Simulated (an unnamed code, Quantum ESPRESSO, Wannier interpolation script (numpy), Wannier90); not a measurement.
# 1 ML Fe on Ta(001), 1 substrate layers: intrinsic Hall effects, part 3 of 3

Wanted: a Wannier model of 1 ML Fe on Ta(001), 1 substrate layers with spin–orbit coupling, checked against the run, and its Hall response.

Quantum ESPRESSO and Wannier90; PBE, plane waves, spinors with spin–orbit coupling; Wannier interpolation.

So far. Step 2 (The state with spin–orbit coupling): The run ends ferrimagnetic, in the typed pattern.

### 9. Sums over the zone

Level of this step: Wannier interpolation of PBE plane-wave DFT on spinors with spin-orbit coupling, PseudoDojo norm-conserving fully relativistic potentials; rigid bands, intrinsic parts; majority spin along the axis (Wannier interpolation script (numpy)).

Now the model is summed over the zone. Several meshes show the convergence; the finer ones use the symmetry of the state to skip equivalent points.

A script takes Wannier90's subspace and gauge as they are, with no iterations of its own, and reads the exact spin matrices. Pairs of states closer than 0.02 eV are damped in the spin and orbital sums (the key broadening serves the optics alone). Meshes are rounded to multiples of the Wannier mesh, and the results are averaged over the point group, which imposes its zeros and equalities. The cell holds 15.3 Å along the normal, vacuum included. Logs give S/cm of that cell; tables and results give the sheet's conductance, and components with a current or field along the normal have no meaning. The axis is that of the majority spin, which the programs print as a positive magnetization.

berry.in

```
seed = w
model = wannier90
reduce_mesh = true
fermi_energy = 0.05575
temperature = 300
threads = 2
electrons = 13
moments = -0.000 -0.000 -0.653  0.000 -0.000 2.647
meshes = 48 48 1  104 104 1  160 160 1
outer_window = -6.17 31.53
frozen_window = -6.17 3.06
broadening = 0.2
plane = -0.5 -0.5 -0.0  1 0 0  0 1 0
plane_points = 61
node_window = 0.2
node_mesh = 14
```

On the command line:

```bash
$ python berry.py berry.in
```

Log:

```text
Wannier interpolation of Berry-phase quantities

 bands 160, functions 36, k-points 16 (4 4 1), neighbours 6
 states in the outer window: 134 to 158; frozen: 21 to 24
 subspace: Omega_I = 34.0163 A^2 [...]; least singular value of the projections 1.09e-01; [...]; share on the trial orbitals 0.9432
 total spread 61.2042 A^2
   n      centre (A)                     spread (A^2)
   1    0.0000    0.0000    7.0683     2.8830
   2    0.0000    0.0000    7.0595     2.7188
   3    0.0000    0.0000    6.6987     3.2032
   4    0.0000    0.0000    6.6560     3.1074
   5    0.0000    0.0000    6.8465     2.9555
   6    0.0000    0.0000    6.7972     2.8354
[...]
sums are averaged over 8 operations of the point group (4 with time reversal)
 Fermi level of the model for 13 electrons at 300 K: 0.0486 eV (-7 meV from the typed one)
 model ready after 2 s

 anomalous Hall conductivity at the Fermi level (S/cm)
   mesh            T = 0: yz          zx          xy    |  T: yz          zx          xy       seconds   points summed
   48   48    1          0.0         0.0        -4.2  |         0.0         0.0       -35.2       2.7      2304
  104  104    1          0.0         0.0       -11.6  |         0.0         0.0       -45.4       2.0      1680
  160  160    1          0.0         0.0       -18.1  |         0.0         0.0       -44.6       4.4      3696
 mesh 48 48 1: spin Hall z:xy x:yz y:zx     -73.2      -8.9     -35.7; orbital     826.6    -113.4     819.5; Nernst   0.000   0.000  -2.947
 mesh 104 104 1: spin Hall z:xy x:yz y:zx     -69.7      -8.9     -35.8; orbital     825.4    -113.5     821.6; Nernst   0.000   0.000  -2.983
 mesh 160 160 1: spin Hall z:xy x:yz y:zx     -69.6      -8.9     -35.8; orbital     825.9    -113.4     820.9; Nernst   0.000   0.000  -2.989
 largest part removed by the averaging on the shifted mesh 48 48 1 (noise of model and mesh): ahc 0, shc 4, ohc 7

 at the Fermi level, T = 300 K: states below 13.000, density of states 3.663 /eV a cell
 anomalous Nernst conductivity yz zx xy (A/(m K)):     0.000     0.000    -2.989
 plasma energies xx yy zz (eV):    1.766    1.766    0.000
 spin moment of the model (muB):    0.000    0.000    1.667
 orbital moment about the atoms (muB):   0.0000   0.0000   0.2707
 spin Hall conductivity ((hbar/e) S/cm); rows current, columns field
   x         0.0        0.0        0.0
             0.0        0.0       -8.9
             0.0       35.8        0.0
   y         0.0        0.0        8.9
             0.0        0.0        0.0
           -35.8        0.0        0.0
   z         0.0      -69.6        0.0
            69.6        0.0        0.0
             0.0        0.0        0.0
 orbital (atom-centred) Hall conductivity ((hbar/e) S/cm); rows current, columns field
   x         0.0        0.0        0.0
             0.0        0.0     -113.4
             0.0     -820.9        0.0
   y         0.0        0.0      113.4
             0.0        0.0        0.0
           820.9        0.0        0.0
   z         0.0      825.9        0.0
          -825.9        0.0        0.0
             0.0        0.0        0.0
 Berry curvature dipole D_ab:   0.0000   0.0003   0.0000  -0.0003   0.0000   0.0000   0.0000   0.0000   0.0000

[...]
curvature map on 61 x 61 points: largest |Omega| x y z (A^2)        8.1        8.1       81.9

 touching points of neighbouring bands within 0.2 eV: 0 found (1 s; the search isn't exhaustive)
    k (fractional)              lower band  E-EF (eV)  Chern number

 done after 15 s
```

Run time: 15 s. Hardware: 2 threads of Arm Neoverse V2, shared host; peak memory 0.24 GiB.

The model follows the run's bands within 1.5 eV of the Fermi energy to 22 meV r.m.s. and 116 meV at worst, inside the 50 and 400 meV that were set as limits.

On the meshes from coarse to fine the Hall conductance at 300 K reads -0.139, -0.180 and -0.176 e²/h. The last step changes it by about 2 %.

On the meshes from coarse to fine the spin Hall component z:xy at 300 K reads -0.290, -0.276 and -0.276 (hbar/e) e²/h. The last step changes it by under 1 %, so at the Fermi energy the sum has settled for this model.

T = 300 K, mesh [160, 160, 1]. Anomalous Hall conductivity, xy against shift of the Fermi energy, zero at the neutral filling:

| shift of the Fermi energy (eV) | anomalous Hall conductivity, xy (e²/h) |
| --- | --- |
| -1.4 | -0.486 |
| -1.2 | -1.47 |
| -1.0 | -1.81 |
| -0.8 | 0.751 |
| -0.6 | 0.118 |
| -0.4 | -0.095 |
| -0.2 | -0.312 |
| 0.0 | -0.177 |
| 0.2 | -0.217 |
| 0.4 | 2.62 |
| 0.6 | 1.32 |
| 0.8 | 0.35 |
| 1.0 | 2.65 |
| 1.2 | 3.14 |
| 1.4 | 0.338 |

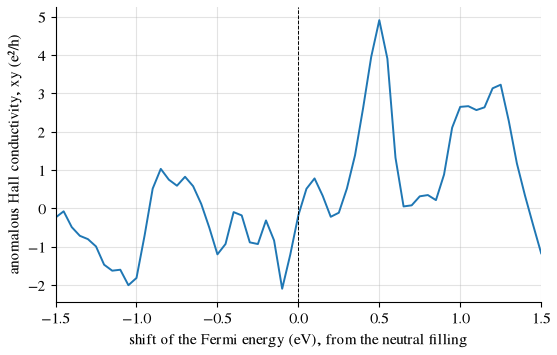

Anomalous Hall conductivity, xy, plotted against shift of the Fermi energy.

T = 300 K, mesh [160, 160, 1]. Anomalous Nernst conductivity, xy against shift of the Fermi energy, zero at the neutral filling:

| shift of the Fermi energy (eV) | anomalous Nernst conductivity, xy (nA/K) |
| --- | --- |
| -1.50 | -0.857 |
| -1.25 | 1.78 |
| -1.00 | -3.67 |
| -0.75 | -0.517 |
| -0.50 | 1.48 |
| -0.25 | -1.62 |
| 0.00 | -4.58 |
| 0.25 | -2.33 |
| 0.50 | -0.54 |
| 0.75 | -0.879 |
| 1.00 | -1.30 |
| 1.25 | 2.41 |
| 1.50 | 3.9 |

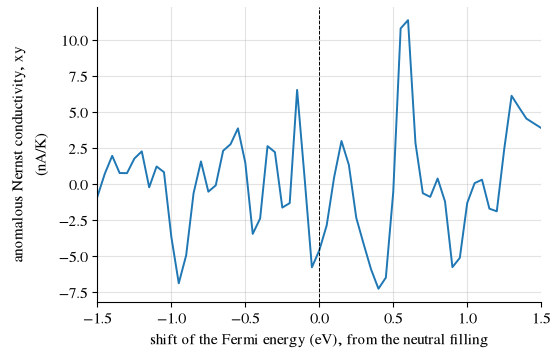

Anomalous Nernst conductivity, xy against shift of the Fermi energy.

Bands and moments of 0 K. Anomalous Nernst conductivity, xy against T:

| T (K) | anomalous Nernst conductivity, xy (nA/K) |
| --- | --- |
| 50 | -0.443 |
| 100 | -1.09 |
| 150 | -1.95 |
| 200 | -2.94 |
| 300 | -4.58 |
| 400 | -5.21 |
| 500 | -5.10 |

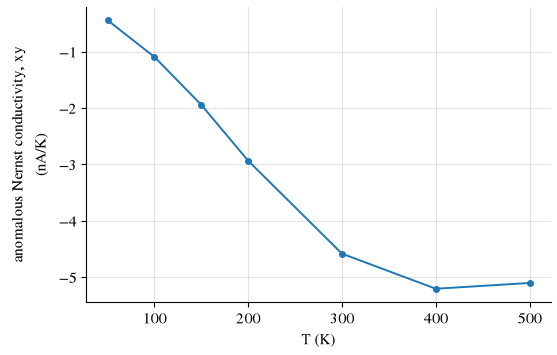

Anomalous Nernst conductivity, xy against T.

T = 300 K, mesh [160, 160, 1]. The spin Hall conductivity, z:xy by shift of the Fermi energy, zero at the neutral filling:

| shift of the Fermi energy (eV) | spin Hall conductivity, z:xy ((hbar/e) e²/h) |
| --- | --- |
| -1.4 | 0.387 |
| -1.2 | 0.469 |
| -1.0 | -0.407 |
| -0.8 | 0.749 |
| -0.6 | -0.107 |
| -0.4 | -0.615 |
| -0.2 | -0.66 |
| 0.0 | -0.276 |
| 0.2 | -1.18 |
| 0.4 | -1.76 |
| 0.6 | -0.228 |
| 0.8 | 0.149 |
| 1.0 | -0.358 |
| 1.2 | -0.546 |
| 1.4 | 0.106 |

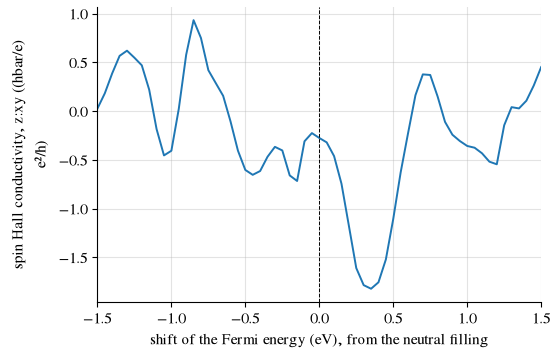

Spin Hall conductivity, z:xy, plotted against shift of the Fermi energy.

The orbital current is built from atom-centred L of all projected shells; its size, and at times its sign, hang on that choice and on the model.

T = 300 K, mesh [160, 160, 1]. Orbital Hall conductivity, z:xy against shift of the Fermi energy, zero at the neutral filling:

| shift of the Fermi energy (eV) | orbital Hall conductivity, z:xy ((hbar/e) e²/h) |
| --- | --- |
| -1.50 | 2.37 |
| -1.25 | 2.72 |
| -1.00 | 3.49 |
| -0.75 | 2.87 |
| -0.50 | 2.85 |
| -0.25 | 3.60 |
| 0.00 | 3.27 |
| 0.25 | 4.26 |
| 0.50 | 4.77 |
| 0.75 | 4.29 |
| 1.00 | 4.41 |
| 1.25 | 2.87 |
| 1.50 | 3.55 |

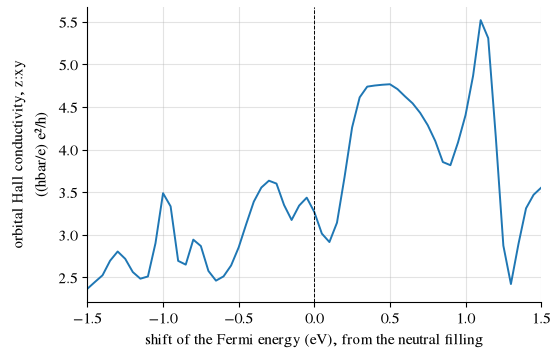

Orbital Hall conductivity, z:xy against shift of the Fermi energy.

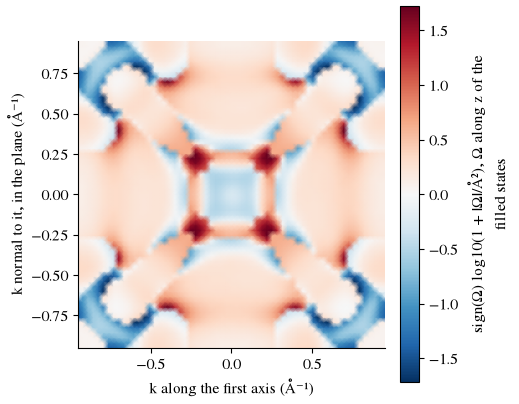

Sign(Ω) log10(1 + |Ω|/Å²), Ω along z of the filled states over k along [1.0, 0.0, 0.0] and k along [0.0, 1.0, 0.0].

### 10. Spin Hall conductivity by postw90

postw90 gives one component by its own formula, as a check of size and sign.

w.win

```
(the same file with)
berry = true
berry_task = shc
shc_method = qiao
berry_kmesh = 48 48 1
shc_alpha = 1
shc_beta = 2
shc_gamma = 3
kubo_adpt_smr = false
kubo_smr_fixed_en_width = 0.05
fermi_energy_min = -0.9443
fermi_energy_max = 1.0557
fermi_energy_step = 0.1
```

On the command line:

```bash
$ OMP_NUM_THREADS=1 mpirun -n 2 postw90.x w > shc.out
```

Log:

```text
[excerpt: banners, tables of k-points and intermediate centres left out]
                                    SYSTEM
                                    ------
                              Lattice Vectors (Ang)
                    a_1     3.302560   0.000000   0.000000
                    a_2     0.000000   3.302560   0.000000
                    a_3     0.000000   0.000000  15.335260
                   Unit Cell Volume:     167.26019  (Ang^3)
                        Reciprocal-Space Vectors (Ang^-1)
                    b_1     1.902520   0.000000   0.000000
                    b_2     0.000000   1.902520   0.000000
                    b_3     0.000000   0.000000   0.409721
 *----------------------------------------------------------------------------*
 |   Site       Fractional Coordinate          Cartesian Coordinate (Ang)     |
 +----------------------------------------------------------------------------+
 | ta   1   0.00000   0.00000   0.45646   |    0.00000   0.00000   6.99999    |
 | fe   1   0.50000   0.50000   0.54354   |    1.65128   1.65128   8.33527    |
 *----------------------------------------------------------------------------*
 *-------------------------------- POSTW90 -----------------------------------*
 |  Number of Wannier Functions               :                36             |
 |  Number of electrons per state             :                 1             |
 |  Scissor shift applied to conduction bands :             0.000             |
 |  Number of valence bands                   :       not defined             |
 |  Fermi energy     :      21 steps from   -0.944 to    1.056 eV             |
 |  Output verbosity (1=low, 5=high)          :                 1             |
 |  Timing Level (1=low, 5=high)              :                 1             |
[... cut ...]
 | Completeness relation is fully satisfied [Eq. (B1), PRB 56, 12847 (1997)]  |
 +----------------------------------------------------------------------------+
 |                  b_k Vectors (Ang^-1) and Weights (Ang^2)                  |
 |                  ----------------------------------------                  |
 |            No.         b_k(x)      b_k(y)      b_k(z)        w_b           |
 |            ---        --------------------------------     --------        |
 +----------------------------------------------------------------------------+
 |                           b_k Directions (Ang^-1)                          |
 |                           -----------------------                          |
 |            No.           x           y           z                         |
 |            ---        --------------------------------                     |
 +----------------------------------------------------------------------------+
 Reading restart information from file w.chk :
 written on   at 22:10:00 ... done
 Reading overlaps from w.mmn in get_AA_R
 Computed and read Wannier centres different. This can happen for guiding_centres=T
 Reading spin matrices from w.spn in get_SS_R : Created
 Reading spin matrices from w.spn in get_SHC_R : Created
 Reading overlaps from w.mmn in get_SHC_R
 Properties calculated in module  b e r r y
   * Spin Hall Conductivity
     Qiao's SHC (Phys.Rev.B 98.214402)
     Fermi energy scan
 Calculation started
 Interpolation grid: 48 48 1
 Using fixed smearing
       fixed smearing width    0.050 eV
 Output data files related to Spin Hall conductivity:
   * w-shc-fermiscan.dat
 All done: postw90 exiting
```

Hardware: 2 MPI ranks.

T = 0 K, mesh [48, 48, 1]. The spin Hall conductivity, z:xy by shift of the Fermi energy, zero at the Fermi energy typed for the model:

| shift of the Fermi energy (eV) | spin Hall conductivity, z:xy ((hbar/e) e²/h) |
| --- | --- |
| -1.000 | -0.445 |
| -0.900 | 0.6 |
| -0.800 | 0.478 |
| -0.700 | 0.318 |
| -0.600 | -0.08 |
| -0.500 | -0.509 |
| -0.400 | -0.683 |
| -0.300 | -0.261 |
| -0.200 | -0.9 |
| -0.100 | -0.31 |
| 0.000 | -0.327 |
| 0.100 | -0.392 |
| 0.200 | -1.14 |
| 0.300 | -1.74 |
| 0.400 | -1.80 |
| 0.500 | -1.22 |
| 0.600 | -0.219 |
| 0.700 | 0.443 |
| 0.800 | 0.023 |
| 0.900 | -0.446 |
| 1.000 | -0.486 |

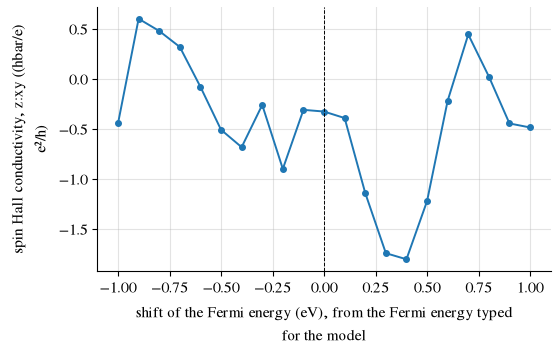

Spin Hall conductivity, z:xy, plotted against shift of the Fermi energy.

The scan is centred on the Fermi energy typed for the model. At zero temperature and on this coarse mesh it is a rough check: at zero shift it gives -0.327 against -0.276 from the script's dense sum.

### 11. Size in conductance quanta

The log gives -44.6 S/cm for a cell 15.34 Å high. A sheet's conductance is that value times the height: -44.6 S/cm × 15.34×10⁻⁸ cm = -0.683×10⁻⁵ S. One quantum is e²/h = 3.874×10⁻⁵ S, so the sheet carries -0.176 e²/h, whatever the vacuum.

### 12. What came out

```json
{"state": "ferrimagnetic", "anomalous Hall conductivity at 300 K, σ_xy": "-0.176 e²/h", "anomalous Nernst conductivity at 300 K, α_xy": "-4.58 nA/K", "spin Hall conductivity z:xy (spin:current,field) at 300 K": "-0.276 (hbar/e) e²/h", "Wannier functions": "36, miss along the path 22 meV r.m.s. near the Fermi energy"}
```

**Reading.** At 300 K the intrinsic Hall conductivity of the sheet is -0.176 e²/h. The spin Hall conductivity z:xy is -0.276 (hbar/e) e²/h. Within ±1.0 eV this spin Hall component is largest in size, about -1.8, with the Fermi energy shifted by 0.35 eV, and it changes sign in that range; away from zero shift the mesh wasn't checked. A shift of the Fermi energy by ±0.1 eV moves the largest component between -2.09 and 0.784 e²/h, so doping, disorder or another functional can change it much. The curve is so steep there that the model's miss of 22 meV alone stands for about 0.37 e²/h. The curvature on the map reaches about 82 Å². In the results only the spin Hall component with the spin along the moments is given; where spin–orbit splittings are small, it also hangs on the damping of close pairs (0.02 eV here). Only the intrinsic part is computed; wherever there are carriers, scattering adds side-jump and skew parts of either sign. The typed magnetic state was kept; it was not shown to be the lowest, and a real sample may order otherwise. The atoms were not relaxed.

[Logs and program files are shortened in this print: banners, set-up blocks, solver, clock and traceback lines can be left out without a mark of their own.]

[Logs are printed without paths, hosts, clocks, repeated set-up lines and the standing remarks that a program may print on its own settings, such as how far it seeks lower states.]

[Hosts, paths, dates, database ids (printed as entryN), source tags and the programs' standing remarks are cut or masked in the printed files.]

[Where a cell is said to come from a database of computed structures, the database is the Materials Project.]

[Lattice constants of own cells that a recipe calls measured were typed without a cited source.]

[This study's Quantum ESPRESSO runs used version 7.5.]
